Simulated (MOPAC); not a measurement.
**SiHSF3 (SMILES F[Si](F)(F)S): PM7**

What is the adiabatic ionisation energy of SiHSF3 at PM7? 

The results are computed with MOPAC 23.2.5.

6 further runs of the same task are left out: 6 set aside as unsound or not needed.

## (1) The system as given

SiHSF3: 6 atoms, total charge 0, spin state singlet. As SMILES, `F[Si](F)(F)S`. All atoms were displaced at random from a relaxed shape. The run starts from this shape.

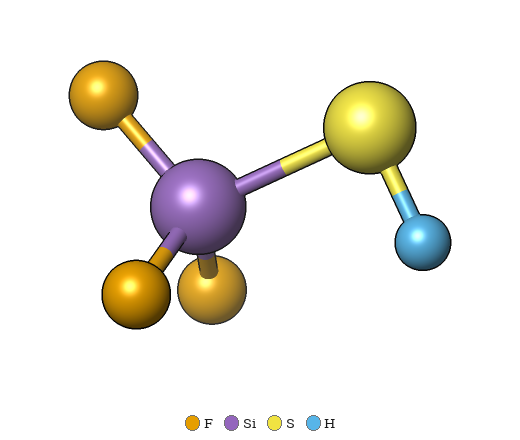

The structure, seen from a chosen angle (fluorine amber, silicon purple, sulfur yellow, hydrogen blue).

## (2) A structure relaxation at PM7

The input, input.mop:

```
PM7 EF DISP GNORM=0.02 MULLIK SINGLET CYCLES=300 GRADIENTS AUX(PRECISION=9) THREADS=1
job F3HSSi

F 0.458594 1 -1.019233 1 1.578941 1
Si 0.255049 1 -0.363065 1 0.159090 1
F -0.339573 1 -1.487953 1 -0.783377 1
F 1.642132 1 0.002063 1 -0.432084 1
S -1.027236 1 1.258398 1 0.366858 1
H -0.988973 1 1.519507 1 -0.949032 1
```

On the command line:

```
$ mopac input.mop
```

input.out:

```text
MOPAC v23.2.5
PM7 CALCULATION RESULTS
[...]
 *  GNORM      - EXIT WHEN GRADIENT NORM DROPS BELOW 0.020
[...]
           Empirical Formula: H F3 Si S  =     6 atoms
      MOLECULAR POINT GROUP   :   Cs
[...]
 CYCLE:     1 TIME:   0.008 TIME LEFT:  2.00D  GRAD.:    39.976 HEAT: -289.3713
[...]
 CYCLE:    46 TIME:   0.000 TIME LEFT:  2.00D  GRAD.:     0.045 HEAT: -291.1521
[...]
     SCF FIELD WAS ACHIEVED
[...]
                              SUM =       -291.15207 KCAL/MOL = FINAL HEAT OF FORMATION
          TOTAL ENERGY            =      -1695.22461 EV
          ELECTRONIC ENERGY       =      -3903.37390 EV
          CORE-CORE REPULSION     =       2208.14929 EV
          COSMO AREA              =        114.03 SQUARE ANGSTROMS
          COSMO VOLUME            =        102.72 CUBIC ANGSTROMS
          GRADIENT NORM           =          0.04463          =       0.01822 PER ATOM
          IONIZATION POTENTIAL    =         10.141746 EV
          HOMO LUMO ENERGIES (EV) =        -10.142 -1.561
          NO. OF FILLED LEVELS    =         16
          MOLECULAR WEIGHT        =        118.1486         POINT GROUP:  Cs
[...]
                             CARTESIAN COORDINATES
   1    F        0.477409225    -1.026003283     1.565923764
   2   Si        0.240519268    -0.375339572     0.167013206
   3    F       -0.307341666    -1.498137616    -0.774281910
   4    F        1.647625400    -0.029703318    -0.422550697
   5    S       -1.034909969     1.277926992     0.353150432
   6    H       -1.114467252     1.685687634    -0.937908543
           Empirical Formula: H F3 Si S  =     6 atoms
      MOLECULAR POINT GROUP   :   Cs
[...]
              NET ATOMIC CHARGES AND DIPOLE CONTRIBUTIONS
  ATOM NO.   TYPE          CHARGE      No. of ELECS.   s-Pop       p-Pop       d-Pop
    1          F          -0.239601        7.2396     1.92018     5.31942
    2         Si           0.652989        3.3470     0.72992     2.25041     0.36668
    3          F          -0.256970        7.2570     1.92062     5.33635
    4          F          -0.256977        7.2570     1.92063     5.33635
    5          S          -0.074644        6.0746     1.86302     4.11382     0.09781
    6          H           0.175204        0.8248     0.82480
 DIPOLE           X         Y         Z       TOTAL
 POINT-CHG.    -2.016     2.850    -0.717     3.564
 HYBRID         0.806    -1.000    -0.310     1.321
 SUM           -1.210     1.850    -1.027     2.438
[...]
 * JOB ENDED NORMALLY *
[...]
```

It took 0.18 s on 1 thread of Arm Neoverse V2, shared host.

Step by step:

```csv
step,energy from the first frame kept (eV),largest force (eV/Å)
0,0.0000,1.2977
2,-0.0316,0.5176
4,-0.0578,0.3838
6,-0.0699,0.0932
8,-0.0742,0.1391
10,-0.0765,0.0757
12,-0.0771,0.0426
14,-0.0772,0.0105
16,-0.0772,0.0046
18,-0.0772,0.0030
20,-0.0772,0.0020
22,-0.0772,0.0019
24,-0.0772,0.0021
26,-0.0772,0.0024
28,-0.0772,0.0026
30,-0.0772,0.0016
32,-0.0772,0.0051
34,-0.0772,0.0014
36,-0.0772,0.0012
38,-0.0771,0.0188
40,-0.0772,0.0095
42,-0.0772,0.0020
44,-0.0772,0.0015
45,-0.0772,0.0012
```

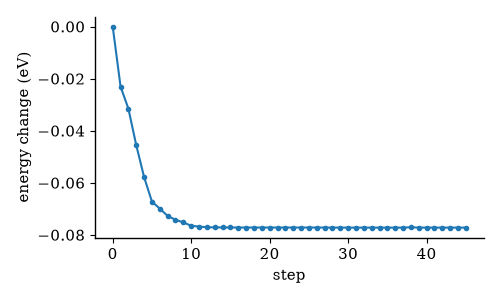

Energy along the run.

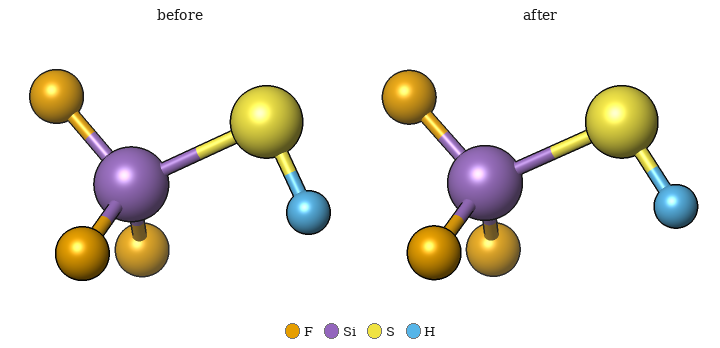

Before and after, at one scale.

After the run. Bond lengths: F1–Si2 1.561 Å, Si2–F3 1.564 Å, Si2–F4 1.564 Å, Si2–S5 2.096 Å, S5–H6 1.356 Å. Angles: F1–Si2–F3 107.1°, F1–Si2–F4 107.1°, F1–Si2–S5 110.0°, F3–Si2–F4 104.3°, F3–Si2–S5 114.0°, F4–Si2–S5 114.0°, Si2–S5–H6 100.9°.

## (3) The doublet cation: a structure relaxation at PM7

The input, input.mop:

```
CYCLES=300 CHARGE=1 DOUBLET DISP GNORM=0.05 PM7 AUX(PRECISION=6) THREADS=1
F3HSSi

F 0.477409 1 -1.026003 1 1.565924 1
Si 0.240519 1 -0.375340 1 0.167013 1
F -0.307342 1 -1.498138 1 -0.774282 1
F 1.647625 1 -0.029703 1 -0.422551 1
S -1.034910 1 1.277927 1 0.353150 1
H -1.114467 1 1.685688 1 -0.937909 1
```

On the command line:

```
$ mopac input.mop
```

input.out:

```text
MOPAC v23.2.5
PM7 CALCULATION RESULTS
[...]
 *  GNORM      - EXIT WHEN GRADIENT NORM DROPS BELOW 0.050
[...]
           Empirical Formula: H F3 Si S  =     6 atoms
      MOLECULAR POINT GROUP   :   Cs
[...]
 CYCLE:     1 TIME:   0.008 TIME LEFT:  2.00D  GRAD.:    65.797 HEAT: -62.46961
[...]
 CYCLE:    21 TIME:   0.008 TIME LEFT:  2.00D  GRAD.:     0.047 HEAT: -65.11356
[...]
     SCF FIELD WAS ACHIEVED
[...]
                              SUM =        -65.11356 KCAL/MOL = FINAL HEAT OF FORMATION
          TOTAL ENERGY            =      -1685.42264 EV
          ELECTRONIC ENERGY       =      -3884.76938 EV
          CORE-CORE REPULSION     =       2199.34674 EV
          COSMO AREA              =        113.75 SQUARE ANGSTROMS
          COSMO VOLUME            =        102.92 CUBIC ANGSTROMS
          GRADIENT NORM           =          0.04737          =       0.01934 PER ATOM
          IONIZATION POTENTIAL    =         16.835923 EV
          ALPHA SOMO LUMO (EV)    =        -16.836 -8.057
          BETA  SOMO LUMO (EV)    =        -17.176 -9.444
          NO. OF ALPHA ELECTRONS  =         16
          NO. OF BETA  ELECTRONS  =         15
          MOLECULAR WEIGHT        =        118.1486         POINT GROUP:  Cs
[...]
                             CARTESIAN COORDINATES
   1    F        0.475410678    -1.026124220     1.582900261
   2   Si        0.290738551    -0.442228371     0.164568100
   3    F       -0.363338539    -1.484095882    -0.772427330
   4    F        1.647045317     0.027321068    -0.411172823
   5    S       -1.034607571     1.280595598     0.332663881
   6    H       -1.126962671     1.715710683    -0.940618708
           Empirical Formula: H F3 Si S  =     6 atoms
      MOLECULAR POINT GROUP   :   Cs
[...]
              NET ATOMIC CHARGES AND DIPOLE CONTRIBUTIONS
  ATOM NO.   TYPE          CHARGE      No. of ELECS.   s-Pop       p-Pop       d-Pop
    1          F          -0.183169        7.1832     1.91882     5.26435
    2         Si           0.657519        3.3425     0.71310     2.24540     0.38399
    3          F          -0.191711        7.1917     1.91903     5.27268
    4          F          -0.191806        7.1918     1.91905     5.27276
    5          S           0.764213        5.2358     1.83806     3.26895     0.12878
    6          H           0.144954        0.8550     0.85505
 DIPOLE           X         Y         Z       TOTAL
 POINT-CHG.    -5.561     7.426    -0.108     9.278
 HYBRID         0.866    -1.038    -0.471     1.431
 SUM           -4.695     6.388    -0.579     7.949
[...]
                    (S**2)  =    0.781592
[...]
 * JOB ENDED NORMALLY *
[...]
```

Run time: 0.12 s. Hardware: 1 thread of Arm Neoverse V2, shared host.

Step by step:

| step | energy from the first frame kept (eV) | largest force (eV/Å) |
| --- | --- | --- |
| 0 | 0.0000 | 2.4751 |
| 1 | -0.0702 | 1.0582 |
| 2 | -0.0811 | 0.8509 |
| 3 | -0.0915 | 1.1484 |
| 4 | -0.1042 | 0.5044 |
| 5 | -0.1054 | 0.5297 |
| 6 | -0.1112 | 0.1813 |
| 7 | -0.1119 | 0.3134 |
| 8 | -0.1139 | 0.0813 |
| 9 | -0.1143 | 0.0451 |
| 10 | -0.1145 | 0.0289 |
| 11 | -0.1145 | 0.0151 |
| 12 | -0.1146 | 0.0119 |
| 13 | -0.1146 | 0.0131 |
| 14 | -0.1146 | 0.0108 |
| 15 | -0.1146 | 0.0054 |
| 16 | -0.1146 | 0.0049 |
| 17 | -0.1146 | 0.0059 |
| 18 | -0.1147 | 0.0040 |
| 19 | -0.1147 | 0.0015 |
| 20 | -0.1147 | 0.0014 |

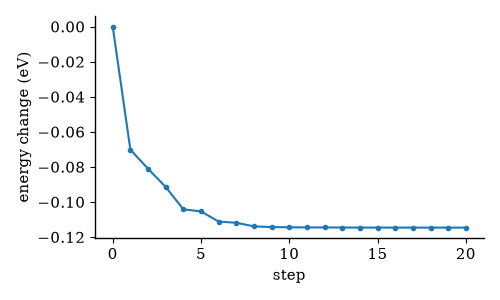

Energy along the run.

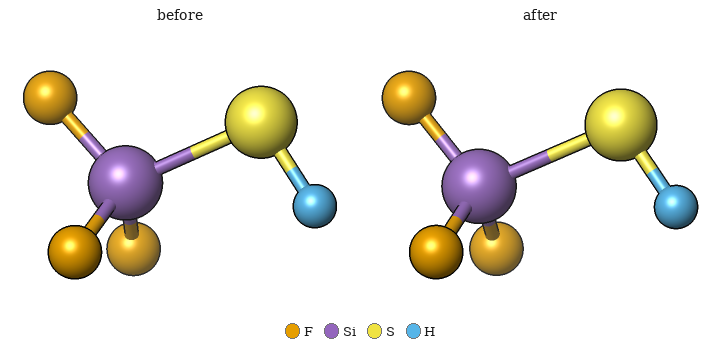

Before and after, at one scale.

After the run. Bond lengths: F1–Si2 1.545 Å, Si2–F3 1.546 Å, Si2–F4 1.546 Å, Si2–S5 2.180 Å, S5–H6 1.349 Å. Angles: F1–Si2–F3 110.6°, F1–Si2–F4 110.6°, F1–Si2–S5 107.5°, F3–Si2–F4 110.5°, F3–Si2–S5 108.8°, F4–Si2–S5 108.8°, Si2–S5–H6 102.9°.

## (4) Results

Level: PM7.

```
                                                               quantity            value
                                    run 1, PM7: total energy at the end     -62.29836 Eh
                                              run 1, PM7: dipole moment           2.44 D
                                                run 1, PM7: HOMO energy        -10.14 eV
                                                run 1, PM7: LUMO energy         -1.56 eV
                                              run 1, PM7: HOMO–LUMO gap          8.58 eV
                                          run 1, PM7: dispersion energy     -0.71 kJ/mol
                                          run 1, PM7: heat of formation  -291.2 kcal/mol
                                doublet cation: total energy at the end     -61.93814 Eh
                             doublet cation: HOMO energy (over α and β)        -16.84 eV
                             doublet cation: LUMO energy (over α and β)         -9.44 eV
                                      doublet cation: dispersion energy     -0.71 kJ/mol
                                      doublet cation: heat of formation   -65.1 kcal/mol
                                                   doublet cation: ⟨S²⟩            0.782
adiabatic ionisation energy (to the doublet cation, no zero-point term)         9.802 eV
```

The adiabatic ionisation energy (to the doublet cation, no zero-point term) is 9.80 eV (226 kcal/mol). The optimisation (run 1, PM7) took 45 steps and changed the energy by -0.077 eV. Mulliken charges (run 1, PM7) run from -0.43 on S5 to +1.19 on Si2. The optimisation (doublet cation) took 20 steps and changed the energy by -0.115 eV.
